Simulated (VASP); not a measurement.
# Germanene and its bilayer, part 5 of 5

Aim: relax germanene, place its levels against the vacuum, then find how two sheets stack and bind.

VASP 6.6.1, plane waves and PAW; the level of theory is named at each step.

So far. Step 12 (A rigid stacking): Energy at zero smearing: -17.06703 eV. Step 13 (Relaxing the bilayer): The run ended after 15 ionic steps, 0.097 eV below its first step, once the forces on the free atoms met EDIFFG = -0.015.

## 14. Levels and bands of the bilayer

Level of this step: PBE with D3(BJ); plane waves and PAW (Ge) (VASP).

The same static run as for one sheet shows what the neighbour does to the levels.

INCAR

```
SYSTEM = Ge
PREC = Normal
ENCUT = 350
EDIFF = 1E-06
NELM = 120
ISMEAR = 0
SIGMA = 0.03
LREAL = .FALSE.
ALGO = Fast
GGA = PE
IVDW = 12
NBANDS = 14
LORBIT = 11
LWAVE = .FALSE.
LCHARG = .FALSE.
KPAR = 4
IDIPOL = 3
LDIPOL = .TRUE.
DIPOL = 0.5 0.5 0.5
LVHAR = .TRUE.
LVACPOTAV = .TRUE.
NEDOS = 1500
```

POSCAR

```
Ge
1.0
    4.0367434961      0.0000000000      0.0000000000
   -2.0183717481      3.4959224162      0.0000000000
    0.0000000000      0.0000000000     21.4961784408
Ge
4
Direct
    0.3333333300      0.6666666700      0.4022481097
    0.6666666700      0.3333333300      0.4388105872
    0.6666666700      0.3333333300      0.5611894128
    0.0000000000      0.0000000000      0.5977518903
```

KPOINTS

```
Automatic mesh
0
Gamma
9 9 1
0 0 0
```

KPOINTS_OPT

```
Line mode
14
Line-mode
Reciprocal
  0.00000000   0.00000000   0.00000000 GAMMA
  0.50000000   0.00000000   0.00000000 M

  0.50000000   0.00000000   0.00000000 M
  0.33333333   0.33333333   0.00000000 K

  0.33333333   0.33333333   0.00000000 K
  0.00000000   0.00000000   0.00000000 GAMMA
```

PAW data sets: Ge (PBE family, release 64).

Run with:

```bash
$ mpirun -np 4 vasp_std
```

Log:

```text
[... set-up lines as in an earlier step ...]
 entering main loop
       N       E                     dE             d eps       ncg     rms          rms(c)
DAV:   1     0.707175359607E+02    0.70718E+02   -0.37213E+03   336   0.571E+02
DAV:   2    -0.922798639881E+01   -0.79946E+02   -0.74628E+02   494   0.115E+02
DAV:   3    -0.165538842966E+02   -0.73259E+01   -0.71858E+01   444   0.408E+01
DAV:   4    -0.167279780332E+02   -0.17409E+00   -0.17363E+00   478   0.755E+00
DAV:   5    -0.167321604794E+02   -0.41824E-02   -0.41819E-02   452   0.112E+00    0.379E+00
RMM:   6    -0.165680816130E+02    0.16408E+00   -0.89957E-02   350   0.131E+00    0.228E+00
RMM:   7    -0.164828123802E+02    0.85269E-01   -0.21796E-01   414   0.213E+00    0.296E-01
RMM:   8    -0.164818188107E+02    0.99357E-03   -0.14972E-02   392   0.703E-01    0.108E-01
RMM:   9    -0.164810725738E+02    0.74624E-03   -0.38898E-03   436   0.335E-01    0.657E-02
RMM:  10    -0.164807260282E+02    0.34655E-03   -0.25792E-03   413   0.197E-01    0.436E-02
RMM:  11    -0.164809363502E+02   -0.21032E-03   -0.46031E-04   426   0.100E-01    0.253E-02
RMM:  12    -0.164816654425E+02   -0.72909E-03   -0.74466E-04   427   0.987E-02    0.149E-02
RMM:  13    -0.164818375978E+02   -0.17216E-03   -0.84635E-05   418   0.408E-02    0.769E-03
RMM:  14    -0.164819791102E+02   -0.14151E-03   -0.30281E-05   410   0.267E-02    0.406E-03
RMM:  15    -0.164820148858E+02   -0.35776E-04   -0.57159E-06   360   0.103E-02    0.204E-03
RMM:  16    -0.164820360187E+02   -0.21133E-04   -0.28164E-06   347   0.593E-03    0.680E-04
RMM:  17    -0.164820434614E+02   -0.74428E-05   -0.19289E-06   332   0.359E-03    0.480E-04
RMM:  18    -0.164820479040E+02   -0.44426E-05   -0.47940E-07   281   0.230E-03    0.469E-04
RMM:  19    -0.164820582873E+02   -0.10383E-04   -0.47590E-07   263   0.202E-03    0.228E-04
RMM:  20    -0.164820592520E+02   -0.96472E-06   -0.79682E-08   179   0.124E-03
 [... a notice as in an earlier step ...]

   1 F= -.17336833E+02 E0= -.17336797E+02  d E =-.710724E-04
 Start KPOINTS_OPT (optional k-point list driver)
k-point batch [1-12\42]
       N       E                     dE             ncg
DAV:   1    -0.350902754301E+03   -0.21752E+04      336
DAV:   2    -0.120013909954E+04   -0.84924E+03      564
DAV:   3    -0.128550224626E+04   -0.85363E+02      440
DAV:   4    -0.128738539392E+04   -0.18831E+01      456
DAV:   5    -0.128743708574E+04   -0.51692E-01      490
DAV:   6    -0.128743794055E+04   -0.85481E-03      464
DAV:   7    -0.128743796827E+04   -0.27723E-04      498
DAV:   8    -0.128743796962E+04   -0.13506E-05      384
DAV:   9    -0.128743796970E+04   -0.82691E-07      378
[...]
k-point batch [37-42\42]
       N       E                     dE             ncg
DAV:   1     0.173676676095E+04   -0.44249E+03      168
DAV:   2     0.134248116798E+04   -0.39429E+03      298
DAV:   3     0.130362490323E+04   -0.38856E+02      222
DAV:   4     0.130276468374E+04   -0.86022E+00      246
DAV:   5     0.130275024225E+04   -0.14441E-01      228
DAV:   6     0.130274941981E+04   -0.82244E-03      270
DAV:   7     0.130274941659E+04   -0.32196E-05      222
DAV:   8     0.130274941652E+04   -0.66510E-07      174
```

Elapsed: 13 s, on 4 MPI ranks of Intel Xeon Platinum 8259CL at 2.50GHz (Skylake/Cascade Lake), shared host; peak memory 0.8 GiB.

OUTCAR, selected parts (step 14):

```text
   NELECT =      16.0000    total number of electrons

 E-fermi :  -2.2585

 k-point     1 :       0.0000    0.0000    0.0000
  band No.  band energies     occupation
    ...
      2     -12.9522      2.00000
      3      -7.4462      2.00000
      4      -4.4209      2.00000
      5      -2.7678      2.00000
      6      -2.7678      2.00000
      7      -2.2109      0.02510
      8      -2.2109      0.02510
      9      -1.6030      0.00000
     10      -1.1429      0.00000
     11      -0.5268      0.00000
    ...

 Edisp (eV)   -0.85477

  Total       0.01877     0.01877     0.03006    -0.00000     0.00000     0.00000
  in kB       0.09914     0.09914     0.15874    -0.00000     0.00000     0.00000
  external pressure =        0.12 kB  Pullay stress =        0.00 kB

 POSITION                                       TOTAL-FORCE (eV/Angst)
 -----------------------------------------------------------------------------------
     -0.00000      2.33061      8.64680         0.000000     -0.000000     -0.002859
      2.01837      1.16531      9.43275        -0.000000      0.000000     -0.012902
      2.01837      1.16531     12.06343         0.000000     -0.000000      0.012902
      0.00000      0.00000     12.84938        -0.000000      0.000000      0.002859
 -----------------------------------------------------------------------------------
    total drift:                               -0.000002      0.000001      0.000001

  FREE ENERGIE OF THE ION-ELECTRON SYSTEM (eV)
  ---------------------------------------------------
  free  energy   TOTEN  =       -17.3368328753 eV

  energy  without entropy=      -17.3367618029  energy(sigma->0) =      -17.33679734

 vacuum level on the upper side and lower side of the slab         2.366         2.366

[... 9 parts as in an earlier step ...]

[... 9 further parts left out ...]
```

This step gave:

| Property | Result |
| --- | --- |
| electronic cycles | 20 |
| Fermi energy | -2.259 eV |
| vacuum levels | 2.366, 2.366 eV |
| work functions of the upper and lower face | 4.625, 4.625 eV |

Electronic bands along the path, in eV, zero at the Fermi level; # counts the bands kept:

```
point     #5     #6     #7     #8     #9   #10   #11   #12
    Γ  -0.51  -0.51   0.05   0.05   0.66  1.12  1.73  3.71
    M  -2.46  -2.08  -1.42  -1.14   0.73  1.56  1.86  2.79
    K  -3.54  -3.54  -1.96  -0.05  -0.05  2.76  4.33  4.33
    Γ  -0.51  -0.51   0.05   0.05   0.66  1.12  1.73  3.71
```

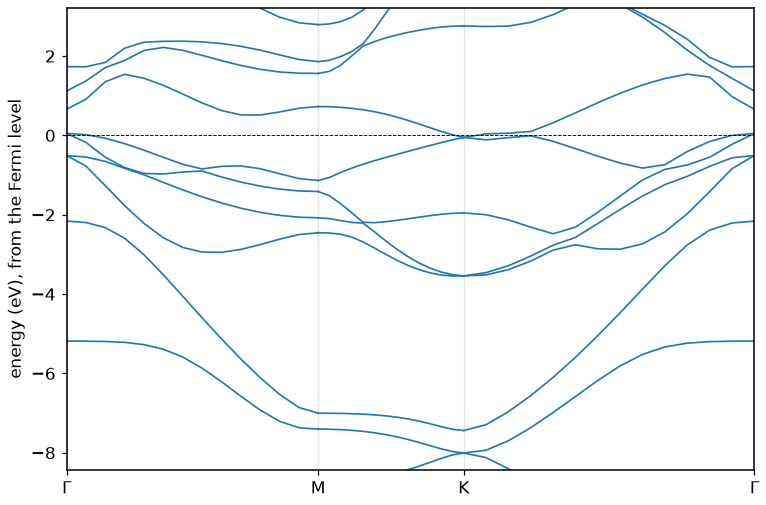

Electronic bands along the path.

Zero at the Fermi level. Table of planar average of the electrostatic potential by height:

```
height (Å)  planar average of the electrostatic potential (eV)
         0                                                4.62
         1                                                4.62
         2                                                4.62
         3                                                4.62
         4                                                4.62
         5                                                4.62
         6                                                4.59
         7                                                4.19
         8                                               -1.24
         9                                               -9.32
        10                                               -2.26
        11                                                2.41
        12                                               -5.71
        13                                               -4.94
        14                                                3.09
        15                                                4.51
        16                                                4.62
        17                                                4.62
        18                                                4.62
        19                                                4.62
        20                                                4.62
        21                                                4.62
```

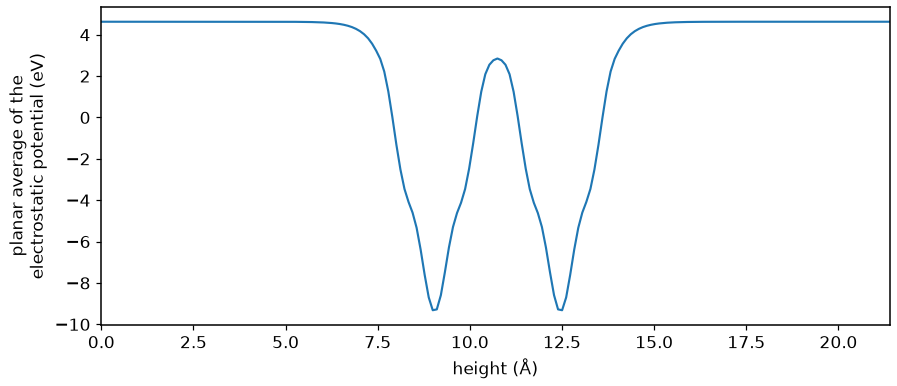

Planar average of the electrostatic potential, plotted against height.

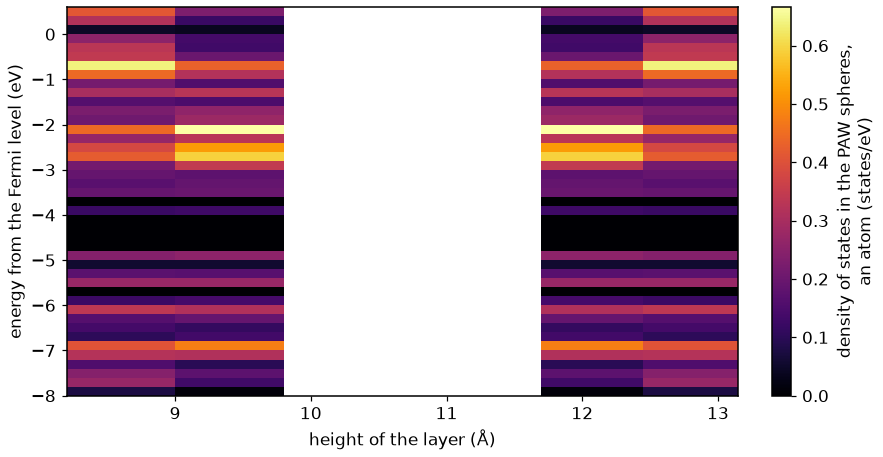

Density of states in the PAW spheres, an atom over height of the layer and energy from the Fermi level.

The map of layer states is cut here 0.5 eV above the Fermi level, so it leaves out the states above that.

The vacuum level lies 4.62 eV above the Fermi level at the upper face; both faces agree, as the slab has next to no dipole.

The program found no field-free point at its default tolerance, but its printed level agrees with the flat part of the planar average.

On this mesh the fine structure of the density of states is sampling noise, and high empty states may be cut by the number of bands.

## 15. Putting the energies together

This step: monolayer and bilayer, PBE + D3(BJ); plane waves and PAW (VASP 6.6.1).

This step runs nothing: it gathers the runs above.

Numbers from this step:

```yaml
polarisability_per_area_of_the_slab_or_monolayer: 0.2753 Å
gap_with_spin_orbit: 0.02410 eV
binding_energy: -49.22 meV/Å²
interlayer_gap: 2.631 Å
bilayer_gap: 0 eV
bilayer_level_below_vacuum: 4.625 eV
lattice_a: 4.037 Å
lattice_b: 4.037 Å
thickness: 0.6981 Å
monolayer_gap: 0 eV
```

VASP counts both for electrons: a positive EFIELD is a field along -c, and a positive dipole, in electrons times A, points along -c. Field, by row:

```
EFIELD (eV/Å)  dipole along z of the monolayer (e Å)  energy change of the monolayer (eV)
         -0.1                               -0.02698                            -0.001356
            0                                      0                                    0
          0.1                                0.02698                            -0.001356
```

Rigid sheets, 3.1 Å apart. Stackings, by row:

```
                              stacking  energy above the lowest (meV/Å²)
     same orientation, shift 0.33 0.67                                 0
turned by 180 degrees, shift 0.33 0.67                             12.24
turned by 180 degrees, shift 0.00 0.00                             16.07
     same orientation, shift 0.67 0.33                              19.1
     same orientation, shift 0.00 0.00                             21.82
```

The polarisability is the slope of the dipole against the field, as a volume for each unit of area.

## 16. Results

```json
{
 "lattice a": "4.04 Å",
 "monolayer gap": "0 eV",
 "gap with spin orbit": "0.0241 eV",
 "binding energy": "-49.2 meV/Å²",
 "interlayer gap": "2.63 Å",
 "bilayer gap": "0 eV",
 "polarisability per area of the slab or monolayer": "0.275 Å"
}
```

The monolayer relaxes to a = 4.037 Å and has no gap (0.02 eV with spin-orbit coupling). The work function is 4.47 eV at both faces. Of 5 rigid stackings the lowest has the upper sheet in the same orientation and shifted by (0.33, 0.67) in cell vectors, and the highest lies 21.8 meV/Å² above it. Relaxed, the sheets lie 2.63 Å apart and bind by 49.2 meV/Å². So short a gap and so strong a binding mean chemical bonds between the sheets, not a van der Waals contact. All runs are without spin polarisation. The bilayer keeps the monolayer's lattice, and only high-symmetry stackings were tried. Levels against the vacuum, binding and the bilayer's gap are without spin-orbit coupling. The smallest cell can't hold a superstructure such as a charge-density wave.

[Lines on the potential files, build, host, timing and source positions are cut from VASP's logs without a mark.]

[Logs are printed without paths, hosts, clocks, repeated set-up lines and the standing remarks that a program may print on its own settings, such as how far it seeks lower states.]

[Hosts, paths, dates, database ids (printed as entryN), source tags and the programs' standing remarks are cut or masked in the printed files.]

[Runs that stopped without an error message from VASP are left out.]

[In band tables of VASP the shares of atoms and orbitals are scaled to a sum of 1 inside the atoms' spheres.]
